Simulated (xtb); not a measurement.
**CH₄ClNOSi: energy and gradient calculation**

The run: energy and gradient calculation of CH₄ClNOSi. Method and program: GFN0-xTB (xtb 6.7.1).

The geometry was optimised with GFN2-xTB.

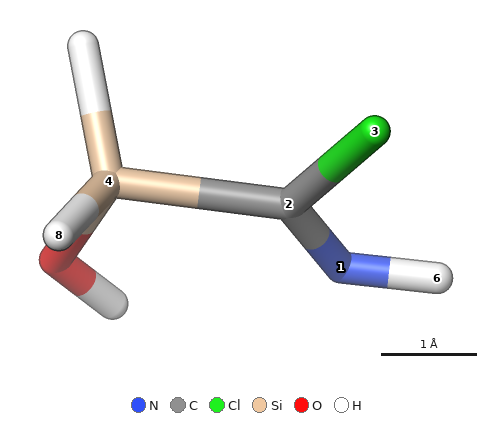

The input geometry (stick view, seen at a tilt; atoms are numbered from 1 in the order of the input). Bond lengths as drawn: C–Cl 1.77 Å, C–N 1.24 Å, C–Si 1.91 Å, H–N 1.02 Å, H–O 0.96 Å, H–Si 1.46 Å and O–Si 1.62 Å.

**The input (struc.xyz)**
```
9

N     -0.969468     0.298801     1.291817
C      0.074853     0.589743     0.689162
Cl     1.190266     1.846898     1.246850
Si     0.558347    -0.334653    -0.912323
O     -0.631979    -1.386307    -1.211863
H     -1.204932     0.798686     2.145346
H      1.805715    -1.048270    -0.661383
H      0.637908     0.639972    -1.993963
H     -1.372209    -1.451171    -0.610743
```

Run on 1 thread of Intel Xeon (Granite Rapids), 176 GiB of memory available, shared host.

Command:
```bash
xtb struc.xyz --uhf 0 --gfn 0 --grad > xtb.out 2> xtb.err
```

**What the program printed**
```
* xtb version 6.7.1
   ID    Z sym.   atoms
    1    7 N      1
    2    6 C      2
    3   17 Cl     3
    4   14 Si     4
    5    8 O      5
    6    1 H      6-9

           -------------------------------------------------
          |                Calculation Setup                |
           -------------------------------------------------

          program call               : xtb struc.xyz --uhf 0 --gfn 0 --grad
          coordinate file            : struc.xyz
          omp threads                :                     1

           -------------------------------------------------
          |                 G F N 0 - x T B                 |
           -------------------------------------------------

      * Hamiltonian:
        H0-scaling (s, p, d)           2.000000    2.486800    2.270000
        zeta-weighting                 1.000000
      * Dispersion:
        s8                             2.850000
        a1                             0.800000
        a2                             4.600000
        s9                             0.000000
      * Repulsion:
        kExp                           1.500000
        rExp                           1.000000
      * Coulomb:
        alpha                          0.000000
        third order                    atomic
        anisotropic                    false
      * Polar bond correction:
        rad-shift                      0.053700
        strength                      -0.012900
        en-exp                         3.484700
        en-scale                       0.509700

          ...................................................
          :                      SETUP                      :
          :.................................................:
          :  # basis functions                  40          :
          :  # atomic orbitals                  38          :
          :  # shells                           20          :
          :  # electrons                        30          :
          :  electronic temp.          300.0000000     K    :
          :  accuracy                    1.0000000          :
          :  -> integral cutoff          0.2500000E+02      :
          :  -> integral neglect         0.1000000E-07      :
          ...................................................
  Checking positiv definite overlap ...  done.

         #    Occupation            Energy/Eh            Energy/eV
      -------------------------------------------------------------
         1        2.0000           -0.9717561             -26.4428
       ...           ...                  ...                  ...
         9        2.0000           -0.4858515             -13.2207
        10        2.0000           -0.4792854             -13.0420
        11        2.0000           -0.4542283             -12.3602
        12        2.0000           -0.4464276             -12.1479
        13        2.0000           -0.4425572             -12.0426
        14        2.0000           -0.4375299             -11.9058
        15        2.0000           -0.4172583             -11.3542 (HOMO)
        16                         -0.2937895              -7.9944 (LUMO)
        17                         -0.2311664              -6.2904
        18                         -0.2003586              -5.4520
        19                         -0.1895018              -5.1566
        20                         -0.1810366              -4.9263
       ...                                ...                  ...
        38                          0.7715873              20.9960
      -------------------------------------------------------------
                  HL-Gap            0.1234688 Eh            3.3598 eV
             Fermi-level            0.0000000 Eh            0.0000 eV

 EHT (total)                   0 d,  0 h,  0 min,  0.002 sec
 EHT setup                      ...        0 min,  0.000 sec (  2.990%)
 Coordination number            ...        0 min,  0.000 sec (  1.308%)
 EEQ model density              ...        0 min,  0.000 sec (  1.345%)
 D4 Dispersion                  ...        0 min,  0.000 sec (  4.944%)
 Integral evaluation            ...        0 min,  0.001 sec ( 28.927%)
 Cholesky factorization         ...        0 min,  0.000 sec (  1.569%)
 Zeroth order Hamiltonian       ...        0 min,  0.000 sec ( 12.223%)
 Gradient calculation           ...        0 min,  0.001 sec ( 44.127%)

         :::::::::::::::::::::::::::::::::::::::::::::::::::::
         ::                     SUMMARY                     ::
         :::::::::::::::::::::::::::::::::::::::::::::::::::::
         :: total energy             -16.629229035352 Eh    ::
         :: gradient norm              0.046682644915 Eh/a0 ::
         :: HOMO-LUMO gap              3.359756551738 eV    ::
         ::.................................................::
         :: H0 energy                -16.602885466625 Eh    ::
         :: repulsion energy           0.140722720794 Eh    ::
         :: electrostat energy        -0.154480488427 Eh    ::
         :: -> Gsolv                   0.000000000000 Eh    ::
         ::    -> Gsasa                0.000000000000 Eh    ::
         ::    -> Gshift               0.000000000000 Eh    ::
         :: dispersion energy         -0.002525607296 Eh    ::
         :: short-range corr.         -0.010060193798 Eh    ::
         :: add. restraining           0.000000000000 Eh    ::
         :: total charge               0.000000000000 e     ::
         :::::::::::::::::::::::::::::::::::::::::::::::::::::

           -------------------------------------------------
          |                Property Printout                |
           -------------------------------------------------

    * Orbital Energies and Occupations

         #    Occupation            Energy/Eh            Energy/eV
      -------------------------------------------------------------
         1        2.0000           -0.9717561             -26.4428
       ...           ...                  ...                  ...
         3        2.0000           -0.6949021             -18.9092
         4        2.0000           -0.6100828             -16.6012
         5        2.0000           -0.5828432             -15.8600
         6        2.0000           -0.5484213             -14.9233
         7        2.0000           -0.5219158             -14.2021
         8        2.0000           -0.5029044             -13.6847
         9        2.0000           -0.4858515             -13.2207
        10        2.0000           -0.4792854             -13.0420
        11        2.0000           -0.4542283             -12.3602
        12        2.0000           -0.4464276             -12.1479
        13        2.0000           -0.4425572             -12.0426
        14        2.0000           -0.4375299             -11.9058
        15        2.0000           -0.4172583             -11.3542 (HOMO)
        16                         -0.2937895              -7.9944 (LUMO)
        17                         -0.2311664              -6.2904
        18                         -0.2003586              -5.4520
        19                         -0.1895018              -5.1566
        20                         -0.1810366              -4.9263
        21                         -0.1645211              -4.4768
        22                         -0.1397264              -3.8021
        23                         -0.0928853              -2.5275
        24                         -0.0920598              -2.5051
        25                         -0.0650310              -1.7696
        26                         -0.0642199              -1.7475
       ...                                ...                  ...
        38                          0.7715873              20.9960
      -------------------------------------------------------------
                  HL-Gap            0.1234688 Eh            3.3598 eV
             Fermi-level            0.0000000 Eh            0.0000 eV

     #   Z          covCN         q      C6AA      α(0)
     1   7 N        1.825    -0.907    50.424    10.561
     2   6 C        2.672     0.308    23.023     7.826
     3  17 Cl       0.959    -0.182   102.839    15.502
     4  14 Si       3.548     0.623   134.801    21.587
     5   8 O        1.576    -0.671    26.787     6.997
     6   1 H        0.860     0.462     0.381     0.967
     7   1 H        0.920    -0.031     3.649     2.988
     8   1 H        0.920    -0.030     3.644     2.986
     9   1 H        0.811     0.428     0.435     1.036

 Mol. C6AA /au·bohr⁶  :       1905.794712
 Mol. C8AA /au·bohr⁸  :      68694.234923
 Mol. α(0) /au        :         70.449941

Wiberg/Mayer (AO) data.
largest (>0.10) Wiberg bond orders for each atom

 ---------------------------------------------------------------------------
     #   Z sym  total        # sym  WBO       # sym  WBO       # sym  WBO
 ---------------------------------------------------------------------------
     1   7 N    3.032 --     2 C    1.861     6 H    0.956     3 Cl   0.154
     2   6 C    3.706 --     1 N    1.861     3 Cl   0.984     4 Si   0.825
     3  17 Cl   1.221 --     2 C    0.984     1 N    0.154
     4  14 Si   4.004 --     5 O    1.252     8 H    0.890     7 H    0.889
                             2 C    0.825
     5   8 O    2.262 --     4 Si   1.252     9 H    0.964
     6   1 H    0.996 --     1 N    0.956
     7   1 H    0.923 --     4 Si   0.889
     8   1 H    0.923 --     4 Si   0.890
     9   1 H    0.983 --     5 O    0.964
 ---------------------------------------------------------------------------

Topologies differ in total number of bonds
Writing topology from bond orders to xtbtopo.mol

 dipole moment from electron density (au)
     X       Y       Z
   0.1006   0.1258   0.0689  total (Debye):    0.445

           -------------------------------------------------
          | TOTAL ENERGY              -16.629229035352 Eh   |
          | GRADIENT NORM               0.046682644915 Eh/α |
          | HOMO-LUMO GAP               3.359756551738 eV   |
           -------------------------------------------------

------------------------------------------------------------------------
------------------------------------------------------------------------
 total:
 *  cpu-time:     0 d,  0 h,  0 min,  0.008 sec
 * ratio c/w:     1.000 speedup
 SCF:
 *  cpu-time:     0 d,  0 h,  0 min,  0.002 sec
 * ratio c/w:     1.000 speedup
```

**Standard error**
```
normal termination of xtb
```

**Summary**

| quantity | value |
| --- | --- |
| outcome | converged |
| electrons treated | 30 |
| total energy | −16.629229 hartree |
| dispersion energy | −0.002526 hartree |
| basis functions | 40 |
| largest force | 1.786 eV/Å |
| HOMO | −11.35 eV |
| LUMO | −7.99 eV |
| dipole moment | 0.45 D |
| peak memory | 0.077 GiB |
